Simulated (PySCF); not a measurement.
Core-level calculation, with input and output: C2H8BPSi

C2H8BPSi, computed with delta-SCF UKS HF, pcX-2 on the ionised atom, pcseg-1 elsewhere, spin-free X2C (PySCF 2.14.0).

The run did not end well. Figures and captions count atoms from 1; the log counts them from 0 in places.

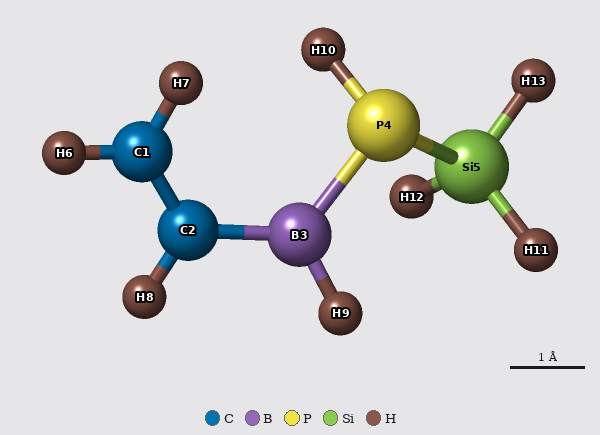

**Figure 1.** The structure (ball-and-stick view, seen at a tilt; atoms are numbered from 1 in the order of the input).

**Input file**
```
{"job": {"kind": "xps", "xc": "HF"}, "charge": 0, "multiplicity": 1}
C      2.490142     0.475834     0.269181
C      1.713094    -0.521081    -0.188197
B      0.288008    -0.323588    -0.759741
P     -0.779866     1.213623    -0.525270
Si    -2.767052     0.263367    -0.082823
H      3.521226     0.310040     0.599252
H      2.130444     1.510376     0.311309
H      2.155118    -1.525577    -0.222361
H     -0.177910    -1.152293    -1.510866
H     -0.417759     1.696678     0.764246
H     -3.239355    -0.351159    -1.357944
H     -2.725905    -0.786166     0.980707
H     -3.716822     1.334134     0.343869
```

The first line tells a small driver script what to run in PySCF; the rest is the geometry in Å.

Launched with:
```bash
OMP_NUM_THREADS=1 python <driver script> task.json out
```

**Log**
```
ground state, core basis on atom 0 (C), 149 functions
  cycle   1  E = -735.93068422  |g| = 3.66e-01
  cycle   2  E = -735.99205016  |g| = 1.08e-01
  cycle   3  E = -735.99780727  |g| = 3.79e-02
  cycle   4  E = -735.99845138  |g| = 8.85e-03
  cycle   5  E = -735.99850228  |g| = 3.51e-03
  cycle   6  E = -735.99851427  |g| = 1.30e-03
  cycle   7  E = -735.99851611  |g| = 3.50e-04
  E(ground) = -735.99851611 Eh
hole in C 1s of atom 0
  cycle   1  E = -724.73538961  |g| = 1.49e+00
  cycle   2  E = -725.04049977  |g| = 8.99e-01
  cycle   3  E = -725.31174705  |g| = 1.24e-01
[... 276 cycles left out ...]
  cycle   9  E = -668.17452468  |g| = 3.83e-04
  E(ion) = -668.17452468 Eh   <S^2> = 0.7555   hole on atom = 1.000   binding energy = 1847.377 eV
hole in Si 2p of atom 4
  cycle   1  E = -731.82394698  |g| = 1.20e+00
  cycle   2  E = -732.11518025  |g| = 4.15e-01
  cycle   3  E = -732.15311064  |g| = 3.37e-02
  cycle   4  E = -732.15407281  |g| = 1.40e-02
  cycle   5  E = -732.15432436  |g| = 6.74e-03
  cycle   6  E = -732.15445391  |g| = 3.24e-03
  cycle   7  E = -732.15448960  |g| = 1.68e-03
  cycle   8  E = -732.15450055  |g| = 8.54e-04
  cycle   9  E = -732.15450363  |g| = 4.14e-04
  E(ion) = -732.15450363 Eh   <S^2> = 0.7664   hole on atom = 1.002   binding energy = 106.393 eV
  2p3/2 = 106.187 eV   2p1/2 = 106.781 eV
```

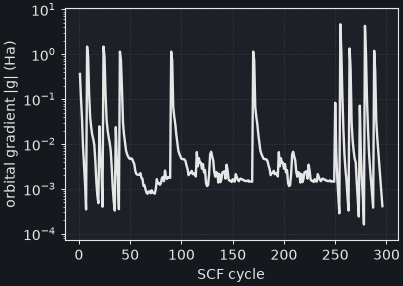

**Figure 2.** Convergence of the self-consistent field: orbital gradient |g| against the SCF cycle. All cycles printed in the log are drawn one after another.

**What the run reported**

- outcome: not converged
- hardware: 1 CPU thread, shared host
- wall time: 73 s
- peak memory: 0.54 GiB

**What went wrong**

The run did not converge. At least one of its steps failed, so the values that rest on that step are not results. The core-hole state is spin-contaminated. Checks after the run noted: B1s on atom 2: valence filled by overlap, may be an excited ion; B1s on atom 2: not converged or hole moved.

Hardware used: one thread of Arm Neoverse V2. The machine was shared with other jobs.
